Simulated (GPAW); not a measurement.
# Work function of ZrGe2P4 monolayer at several levels

Aim: the work function of both faces of ZrGe2P4 monolayer, and its spread over functionals and bases.

Calculated with GPAW 26.7.0; GPAW, PAW setups; layer in a repeated cell with vacuum, relaxation of atoms and in-plane cell, in the first sound run; inputs show where later runs differ.

### Step 1. The structure

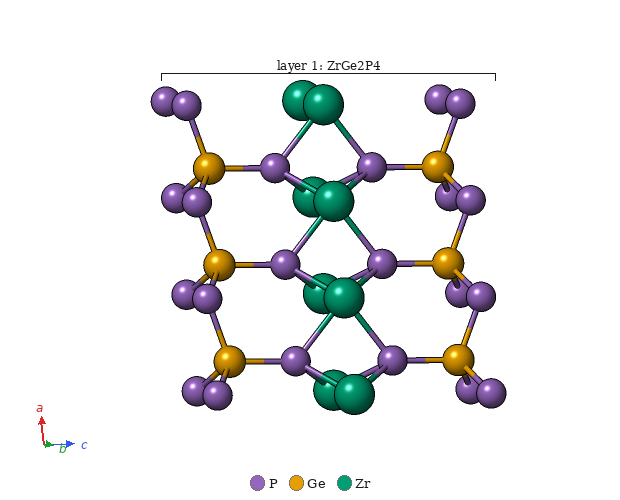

The starting structure, seen from the side, with the c axis across the page (phosphorus purple, germanium orange, zirconium teal). 3×1×1 cells are drawn. Bonds to atoms that aren't drawn are left out. Some periodic images of atoms are drawn too.

The cell holds 7 atoms: 4 P, 2 Ge and 1 Zr. Its edges and angles: a = 3.580 Å, b = 3.580 Å, c = 27.143 Å, α = 90.0°, β = 90.0°, γ = 120.0°. Vacuum lies along c.

### Step 2. Relaxing the atoms

Forces are removed first; all later runs use this geometry.

The input, run.py:

```python
import json
import numpy as np
from ase import Atoms
from ase.filters import FrechetCellFilter
from ase.optimize import BFGS
from gpaw import GPAW, PW

slab = Atoms(
    ['P', 'Ge', 'P', 'Zr', 'P', 'Ge', 'P'],
    positions=[
        [0.00000, 0.00000, 9.00000],
        [-0.00000, 2.06691, 9.75357],
        [-0.00000, 2.06691, 11.95357],
        [0.00000, 0.00000, 13.57174],
        [-0.00000, 2.06691, 15.18992],
        [-0.00000, 2.06691, 17.38992],
        [0.00000, 0.00000, 18.14349]],
    cell=[[3.58, 0.0, 0.0], [-1.79, 3.10037, 0.0], [0.0, 0.0, 27.1435]],
    pbc=[True, True, True])

slab.calc = GPAW(mode=PW(600), xc='PBE', kpts={'size': (9, 9, 1), 'gamma': True},
                 occupations={'name': 'fermi-dirac', 'width': 0.05}, nbands='200%',
                 convergence={'density': 1e-05}, maxiter=200,
                 symmetry={'tolerance': 1e-3}, txt='slab.txt')
result = {}
# The in-plane cell is free; stress needs a cell that repeats along all three vectors
path = []
opt = BFGS(FrechetCellFilter(slab, mask=[1, 1, 0, 0, 0, 1]), maxstep=0.2)
opt.attach(lambda: path.append((slab.get_potential_energy(), slab.positions.tolist(), slab.get_forces().tolist())))
result['relaxed'] = bool(opt.run(fmax=0.02, steps=45))
result['path'] = path
result['cell'] = slab.cell.tolist()
print('in-plane lattice', slab.cell.cellpar().round(4)[[0, 1, 5]])
energy = slab.get_potential_energy()
fermi = slab.calc.get_fermi_level()
v = slab.calc.get_electrostatic_potential().mean((0, 1)) - fermi
n = slab.calc.get_pseudo_density().mean((0, 1))
L = slab.cell[2, 2]
z = np.arange(len(v)) * L / len(v)
low, high = slab.positions[:, 2].min(), slab.positions[:, 2].max()
below, above = np.interp([low - 6.8, high + 6.8], z, v)
slopes = [np.interp(x, z, np.gradient(v, z)) for x in (low - 6.8, high + 6.8)]
eps = np.array([[slab.calc.get_eigenvalues(k, s) for k in range(len(slab.calc.get_ibz_k_points()))]
                for s in range(slab.calc.get_number_of_spins())]) - fermi
top, bottom = eps[eps < 0].max(), eps[eps > 0].min()
dipole = slab.get_dipole_moment()[2]
print(f'energy {energy:.4f} eV, Fermi level {fermi:.4f} eV, dipole {dipole:.5f} e A')
print(f'potential 6.8 A off the faces, from the Fermi level: lower {below:.4f} eV, upper {above:.4f} eV')
print(f'slope of the potential there: lower {slopes[0]:.5f}, upper {slopes[1]:.5f} eV/A')
print(f'nearest levels on the mesh: {top:.4f} and {bottom:.4f} eV')
print('magnetic moment', round(slab.get_magnetic_moment(), 3))
result.update(energy=energy, fermi=fermi, dipole=dipole, below=below, above=above, slopes=slopes, edges=[top, bottom],
              z=z.tolist(), v=v.tolist(), n=n.tolist(), positions=slab.positions.tolist(),
              forces=slab.get_forces(apply_constraint=False).tolist(), moments=slab.get_magnetic_moments().tolist())
json.dump(result, open('result.json', 'w'))
```

The run is started by

```bash
$ OMP_NUM_THREADS=1 OPENBLAS_NUM_THREADS=1 python run.py
```

The log of the run:

```text
Step          Energy          fmax
BFGS:    0      -38.109303        3.446963
BFGS:    1      -38.678897        2.790863
BFGS:    2      -39.613292        0.936668
BFGS:    3      -39.648404        0.685308
BFGS:    4      -39.764833        0.481930
BFGS:    5      -39.804308        0.387857
BFGS:    6      -39.824945        0.284585
BFGS:    7      -39.830078        0.151286
BFGS:    8      -39.831506        0.034414
BFGS:    9      -39.831619        0.007516
in-plane lattice [  3.7364   3.7364 120.    ]
energy -39.8298 eV, Fermi level -0.4709 eV, dipole 0.00148 e A
potential 6.8 A off the faces, from the Fermi level: lower 5.5840 eV, upper 5.5845 eV
slope of the potential there: lower -0.00022, upper -0.00006 eV/A
nearest levels on the mesh: -0.0943 and 0.1356 eV
magnetic moment 0.0
```

The job ended after 19 min (1 thread of Intel Xeon Platinum 8259CL at 2.50GHz (Skylake/Cascade Lake), shared host; peak memory 0.58 GiB).

This step gave:

| Item | Value |
| --- | --- |
| dipole along the normal | 0.001481 e·Å |
| levels nearest the Fermi level on the mesh | -0.09430, 0.1356 eV from the Fermi level |

The electrostatic potential energy of an electron (without an applied field's), less the Fermi level, planar mean oscillates, so the rows of the table below give means over windows of 1.78 Å about each position, cut where the curve ends. Its maxima inside the range that stand out by 2 % of the span (Å: eV): 9.2: -9.71, 10.9: 2.59, 12.7: -4.88, 14.4: -4.88, 16.2: 2.59, 18.0: -9.71. Its minima: 8.7: -12.3, 9.7: -13.1, 12.1: -10.2, 13.6: -16.3, 15.0: -10.2, 17.5: -13.1, 18.4: -12.3.

The electrostatic potential energy of an electron (without an applied field's), less the Fermi level, planar mean by z; means over each step:

| z (Å) | electrostatic potential energy of an electron (without an applied field's), less the Fermi level, planar mean (eV) |
| --- | --- |
| 0.89 | 5.58 |
| 2.67 | 5.58 |
| 4.45 | 5.58 |
| 6.23 | 5.50 |
| 8.01 | -1.92 |
| 9.79 | -7.97 |
| 11.57 | -3.04 |
| 13.35 | -10.1 |
| 15.13 | -4.98 |
| 16.91 | -4.83 |
| 18.69 | -5.64 |
| 20.47 | 5.28 |
| 22.25 | 5.58 |
| 24.03 | 5.58 |
| 25.81 | 5.58 |

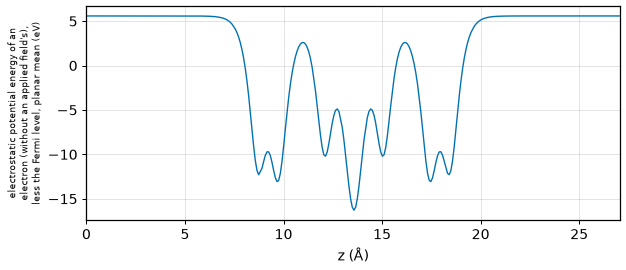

Electrostatic potential energy of an electron (without an applied field's), less the Fermi level, planar mean against z.

The pseudo valence density, planar mean oscillates, so the rows of the table below give means over windows of 2 Å about each position, cut where the curve ends. Its maxima inside the range that stand out by 2 % of the span (Å: e/Å³): 9.2: 0.412, 10.2: 0.219, 13.6: 0.894, 17.0: 0.219, 18.0: 0.412. Its minima: 9.8: 0.0823, 10.9: 0.121, 16.3: 0.121, 17.3: 0.0823.

The pseudo valence density, planar mean by z; means over each step:

| z (Å) | pseudo valence density, planar mean (e/Å³) |
| --- | --- |
| 4 | 7.9e-6 |
| 6 | 0.00251 |
| 8 | 0.164 |
| 10 | 0.207 |
| 12 | 0.262 |
| 14 | 0.529 |
| 16 | 0.183 |
| 18 | 0.256 |
| 20 | 0.0508 |
| 22 | 2.1e-4 |
| 24 | 0 |

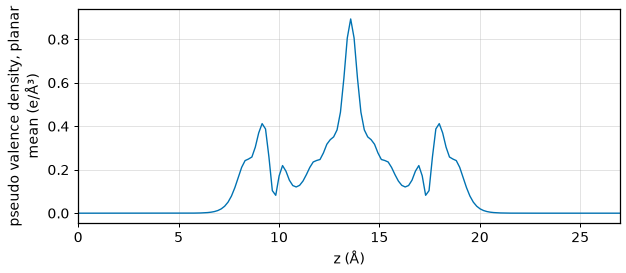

Pseudo valence density, planar mean against z.

The relaxation lowered the energy of the cell by 1.73 eV (energies extrapolated to zero smearing; the optimiser's log prints free energies). The largest force left on a free atom is 0.0075 eV/Å.

### Step 3. Plane waves, PBE

With the geometry fixed, the planar mean of the potential gives the vacuum level on each side.

This step: GPAW, PAW setups; slab in vacuum (GPAW 26.7.0).

The cell differs from the one that the last finished run ended in (c 27.143 → 27.749 Å).

run.py: that of step 2 with these lines changed.

```diff
@@ -3,4 +3,2 @@
 from ase import Atoms
-from ase.filters import FrechetCellFilter
-from ase.optimize import BFGS
 from gpaw import GPAW, PW
@@ -10,25 +8,18 @@
     positions=[
-        [0.00000, 0.00000, 9.00000],
-        [-0.00000, 2.06691, 9.75357],
-        [-0.00000, 2.06691, 11.95357],
-        [0.00000, 0.00000, 13.57174],
-        [-0.00000, 2.06691, 15.18992],
-        [-0.00000, 2.06691, 17.38992],
-        [0.00000, 0.00000, 18.14349]],
-    cell=[[3.58, 0.0, 0.0], [-1.79, 3.10037, 0.0], [0.0, 0.0, 27.1435]],
-    pbc=[True, True, True])
+        [-0.00000, 0.00000, 9.00000],
+        [0.00000, 2.15720, 10.03934],
+        [-0.00000, 2.15720, 12.38629],
+        [-0.00000, -0.00000, 13.87462],
+        [-0.00000, 2.15720, 15.36297],
+        [-0.00000, 2.15720, 17.70991],
+        [0.00000, -0.00000, 18.74926]],
+    cell=[[3.73638, -0.0, 0.0], [-1.86819, 3.2358, 0.0], [0.0, 0.0, 27.7493]],
+    pbc=[True, True, False])
 
-slab.calc = GPAW(mode=PW(600), xc='PBE', kpts={'size': (9, 9, 1), 'gamma': True},
+slab.calc = GPAW(mode=PW(400), xc='PBE', kpts={'size': (9, 9, 1), 'gamma': True},
                  occupations={'name': 'fermi-dirac', 'width': 0.05}, nbands='200%',
                  convergence={'density': 1e-05}, maxiter=200,
+                 poissonsolver={'dipolelayer': 'xy'},
                  symmetry={'tolerance': 1e-3}, txt='slab.txt')
 result = {}
-# The in-plane cell is free; stress needs a cell that repeats along all three vectors
-path = []
-opt = BFGS(FrechetCellFilter(slab, mask=[1, 1, 0, 0, 0, 1]), maxstep=0.2)
-opt.attach(lambda: path.append((slab.get_potential_energy(), slab.positions.tolist(), slab.get_forces().tolist())))
-result['relaxed'] = bool(opt.run(fmax=0.02, steps=45))
-result['path'] = path
-result['cell'] = slab.cell.tolist()
-print('in-plane lattice', slab.cell.cellpar().round(4)[[0, 1, 5]])
 energy = slab.get_potential_energy()
```

The log of the run:

```text
energy -39.7539 eV, Fermi level -0.5827 eV, dipole 0.00079 e A
potential 6.8 A off the faces, from the Fermi level: lower 5.5773 eV, upper 5.5920 eV
slope of the potential there: lower -0.00009, upper 0.00009 eV/A
nearest levels on the mesh: -0.0948 and 0.1358 eV
magnetic moment 0.0
```

Wall time 73 s (1 thread); peak memory 0.27 GiB.

This step gave:

| Quantity | Value |
| --- | --- |
| dipole along the normal | 7.88e-4 e·Å |
| levels nearest the Fermi level on the mesh | -0.09480, 0.1358 eV from the Fermi level |
| upper work function | 5.592 eV |
| lower work function | 5.577 eV |

The electrostatic potential energy of an electron (without an applied field's), less the Fermi level, planar mean oscillates, so the rows of the table below give means over windows of 1.73 Å about each position, cut where the curve ends. Its maxima inside the range that stand out by 2 % of the span (Å: eV): 9.5: -9.70, 11.3: 2.60, 13.0: -4.88, 14.7: -4.88, 16.5: 2.61, 18.2: -9.69. Its minima: 9.1: -12.2, 10.0: -13.1, 12.4: -10.1, 13.9: -16.3, 15.4: -10.1, 17.8: -13.1, 18.6: -12.2.

The electrostatic potential energy of an electron (without an applied field's), less the Fermi level, planar mean by z; means over each step:

| z (Å) | electrostatic potential energy of an electron (without an applied field's), less the Fermi level, planar mean (eV) |
| --- | --- |
| 0.86 | 5.58 |
| 2.59 | 5.58 |
| 4.32 | 5.58 |
| 6.05 | 5.56 |
| 7.78 | 2.90 |
| 9.51 | -10.8 |
| 11.24 | -0.561 |
| 12.97 | -8.89 |
| 14.70 | -9.24 |
| 16.43 | -0.580 |
| 18.16 | -10.8 |
| 19.89 | 2.42 |
| 21.62 | 5.57 |
| 23.35 | 5.59 |
| 25.08 | 5.59 |
| 26.81 | 5.59 |

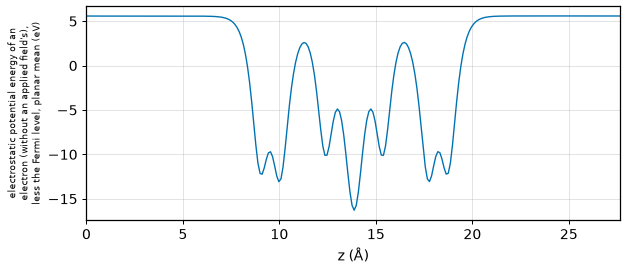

Electrostatic potential energy of an electron (without an applied field's), less the Fermi level, planar mean against z.

The pseudo valence density, planar mean oscillates, so the rows of the table below give means over windows of 2.5 Å about each position, cut where the curve ends. Its maxima inside the range that stand out by 2 % of the span (Å: e/Å³): 9.5: 0.413, 10.4: 0.209, 13.9: 0.893, 17.3: 0.209, 18.2: 0.413. Its minima: 10.2: 0.103, 11.1: 0.123, 16.7: 0.123, 17.6: 0.103.

Pseudo valence density, planar mean against z; means over each step:

| z (Å) | pseudo valence density, planar mean (e/Å³) |
| --- | --- |
| 2.5 | 0 |
| 5.0 | 9.8e-5 |
| 7.5 | 0.0693 |
| 10.0 | 0.227 |
| 12.5 | 0.324 |
| 15.0 | 0.393 |
| 17.5 | 0.214 |
| 20.0 | 0.0952 |
| 22.5 | 2.0e-4 |
| 25.0 | 0 |

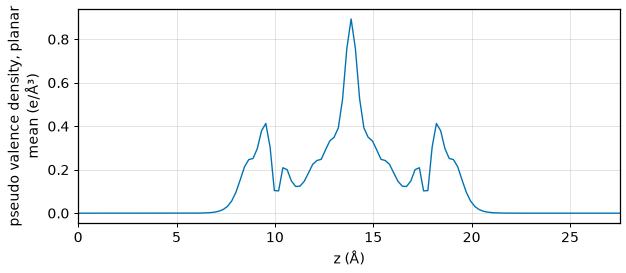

Pseudo valence density, planar mean, plotted against z.

The potential is flat to 9.1e-5 eV/Å where it is read, so the vacuum is wide enough.

### Step 4. Self-consistent run: xc = "revPBE"

The same geometry under revPBE, to see how far the functional moves the levels against the vacuum.

run.py: that of step 3 with these lines changed.

```diff
@@ -18,3 +18,3 @@
 
-slab.calc = GPAW(mode=PW(400), xc='PBE', kpts={'size': (9, 9, 1), 'gamma': True},
+slab.calc = GPAW(mode=PW(400), xc='revPBE', kpts={'size': (9, 9, 1), 'gamma': True},
                  occupations={'name': 'fermi-dirac', 'width': 0.05}, nbands='200%',
```

The log of the run:

```text
energy -37.7964 eV, Fermi level -0.5011 eV, dipole 0.00078 e A
potential 6.8 A off the faces, from the Fermi level: lower 5.4933 eV, upper 5.5079 eV
slope of the potential there: lower -0.00009, upper 0.00009 eV/A
nearest levels on the mesh: -0.1152 and 0.1556 eV
magnetic moment 0.0
```

Wall time 73 s (1 thread); peak memory 0.27 GiB.

Numbers from this step:

| Item | Value |
| --- | --- |
| dipole along the normal | 7.83e-4 e·Å |
| levels nearest the Fermi level on the mesh | -0.1152, 0.1556 eV from the Fermi level |
| upper work function | 5.508 eV |
| lower work function | 5.493 eV |

The electrostatic potential energy of an electron (without an applied field's), less the Fermi level, planar mean oscillates, so the rows of the table below give means over windows of 1.73 Å about each position, cut where the curve ends. Its maxima inside the range that stand out by 2 % of the span (Å: eV): 9.5: -9.78, 11.3: 2.51, 13.0: -4.95, 14.7: -4.95, 16.5: 2.52, 18.2: -9.77. Its minima: 9.1: -12.3, 10.0: -13.1, 12.4: -10.2, 13.9: -16.4, 15.4: -10.2, 17.8: -13.1, 18.6: -12.3.

Table of electrostatic potential energy of an electron (without an applied field's), less the Fermi level, planar mean by z; means over each step:

| z (Å) | electrostatic potential energy of an electron (without an applied field's), less the Fermi level, planar mean (eV) |
| --- | --- |
| 0.86 | 5.49 |
| 2.59 | 5.49 |
| 4.32 | 5.49 |
| 6.05 | 5.47 |
| 7.78 | 2.83 |
| 9.51 | -10.9 |
| 11.24 | -0.651 |
| 12.97 | -8.97 |
| 14.70 | -9.32 |
| 16.43 | -0.669 |
| 18.16 | -10.8 |
| 19.89 | 2.35 |
| 21.62 | 5.48 |
| 23.35 | 5.51 |
| 25.08 | 5.51 |
| 26.81 | 5.51 |

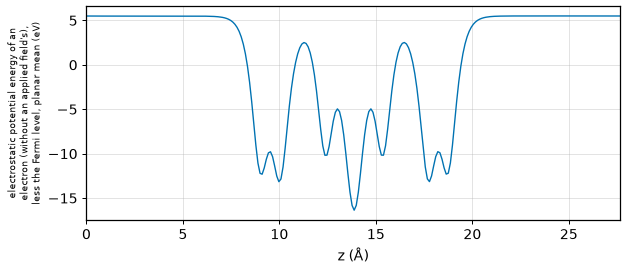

Electrostatic potential energy of an electron (without an applied field's), less the Fermi level, planar mean, plotted against z.

The pseudo valence density, planar mean oscillates, so the rows of the table below give means over windows of 2 Å about each position, cut where the curve ends. Its maxima inside the range that stand out by 2 % of the span (Å: e/Å³): 9.5: 0.412, 10.4: 0.208, 13.9: 0.893, 17.3: 0.208, 18.2: 0.412. Its minima: 10.2: 0.103, 11.1: 0.123, 16.7: 0.123, 17.6: 0.103.

Pseudo valence density, planar mean against z; means over each step:

| z (Å) | pseudo valence density, planar mean (e/Å³) |
| --- | --- |
| 4 | 3.5e-6 |
| 6 | 0.00106 |
| 8 | 0.118 |
| 10 | 0.235 |
| 12 | 0.223 |
| 14 | 0.543 |
| 16 | 0.199 |
| 18 | 0.249 |
| 20 | 0.0862 |
| 22 | 5.1e-4 |
| 24 | 1.7e-6 |

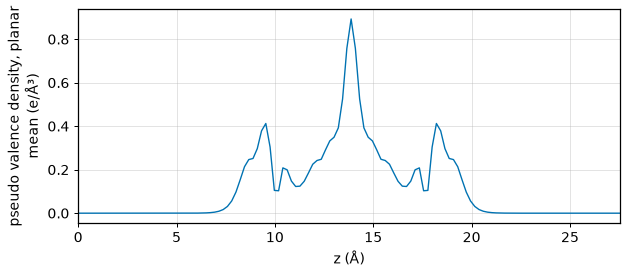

Pseudo valence density, planar mean, plotted against z.

Force by atom:

| atom | x (eV/Å) | y (eV/Å) | z (eV/Å) | size |
| --- | --- | --- | --- | --- |
| P1 | 0.0000 | 0.0000 | -0.0740 | 0.0740 |
| Ge2 | 0.0000 | 0.0000 | -0.0215 | 0.0215 |
| P3 | 0.0000 | 0.0000 | -0.0316 | 0.0316 |
| Zr4 | 0.0000 | 0.0000 | 0.0000 | 0.0000 |
| P5 | 0.0000 | 0.0000 | 0.0316 | 0.0316 |
| Ge6 | 0.0000 | 0.0000 | 0.0215 | 0.0215 |
| P7 | 0.0000 | 0.0000 | 0.0740 | 0.0740 |

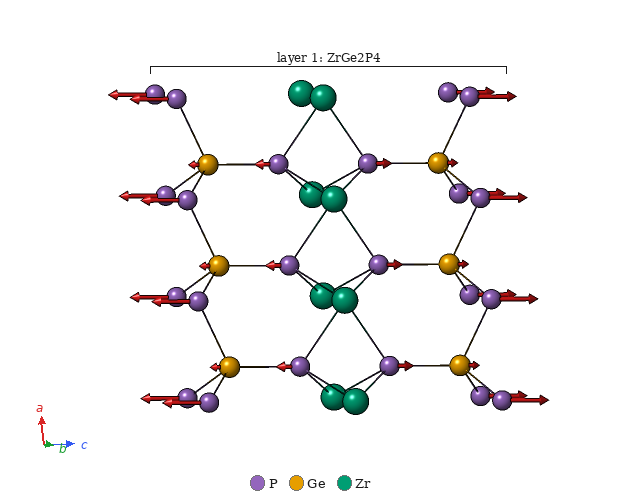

Force as arrows, the longest 0.0740 eV/Å. Bonds to atoms that aren't drawn are left out. 3×1×1 cells are drawn. Some periodic images of atoms are drawn too.

The upper face's work function is 5.508 eV, against 5.592 eV in the first plane-wave PBE run at this geometry.

### Step 5. Self-consistent run: xc = "LDA"

The same geometry under LDA, to see how far the functional moves the levels against the vacuum.

run.py: that of step 4 with these lines changed.

```diff
@@ -18,3 +18,3 @@
 
-slab.calc = GPAW(mode=PW(400), xc='revPBE', kpts={'size': (9, 9, 1), 'gamma': True},
+slab.calc = GPAW(mode=PW(400), xc='LDA', kpts={'size': (9, 9, 1), 'gamma': True},
                  occupations={'name': 'fermi-dirac', 'width': 0.05}, nbands='200%',
```

The log of the run:

```text
energy -44.0977 eV, Fermi level -0.8130 eV, dipole 0.00081 e A
potential 6.8 A off the faces, from the Fermi level: lower 5.7804 eV, upper 5.7951 eV
slope of the potential there: lower -0.00009, upper 0.00009 eV/A
nearest levels on the mesh: -0.0392 and 0.0816 eV
magnetic moment 0.0
```

Wall time 69 s (1 thread); peak memory 0.27 GiB.

Numbers from this step:

| Property | Result |
| --- | --- |
| dipole along the normal | 8.05e-4 e·Å |
| levels nearest the Fermi level on the mesh | -0.03919, 0.08159 eV from the Fermi level |
| upper work function | 5.795 eV |
| lower work function | 5.780 eV |

The electrostatic potential energy of an electron (without an applied field's), less the Fermi level, planar mean oscillates, so the rows of the table below give means over windows of 1.73 Å about each position, cut where the curve ends. Its maxima inside the range that stand out by 2 % of the span (Å: eV): 9.5: -9.42, 11.3: 2.89, 13.0: -4.61, 14.7: -4.61, 16.5: 2.90, 18.2: -9.41. Its minima: 9.1: -12.0, 10.0: -12.8, 12.4: -9.85, 13.9: -16.0, 15.4: -9.85, 17.8: -12.8, 18.6: -12.0.

Table of electrostatic potential energy of an electron (without an applied field's), less the Fermi level, planar mean by z; means over each step:

| z (Å) | electrostatic potential energy of an electron (without an applied field's), less the Fermi level, planar mean (eV) |
| --- | --- |
| 0.86 | 5.78 |
| 2.59 | 5.78 |
| 4.32 | 5.78 |
| 6.05 | 5.76 |
| 7.78 | 3.10 |
| 9.51 | -10.5 |
| 11.24 | -0.266 |
| 12.97 | -8.62 |
| 14.70 | -8.97 |
| 16.43 | -0.289 |
| 18.16 | -10.5 |
| 19.89 | 2.61 |
| 21.62 | 5.77 |
| 23.35 | 5.79 |
| 25.08 | 5.80 |
| 26.81 | 5.79 |

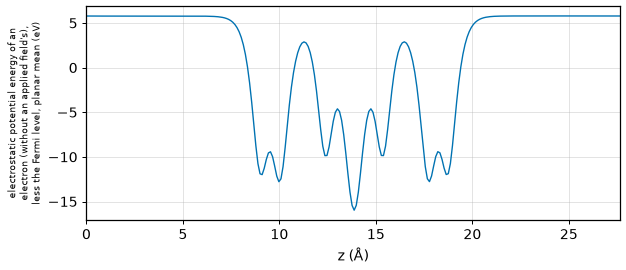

Electrostatic potential energy of an electron (without an applied field's), less the Fermi level, planar mean, plotted against z.

The upper face's work function is 5.795 eV, against 5.592 eV in the first plane-wave PBE run at this geometry.

(Part 1 of 2 ends here.)

[Logs are printed without paths, hosts, clocks, repeated set-up lines and the standing remarks that a program may print on its own settings, such as how far it seeks lower states.]

[Hosts, paths, dates, database ids (printed as entryN), source tags and the programs' standing remarks are cut or masked in the printed files.]
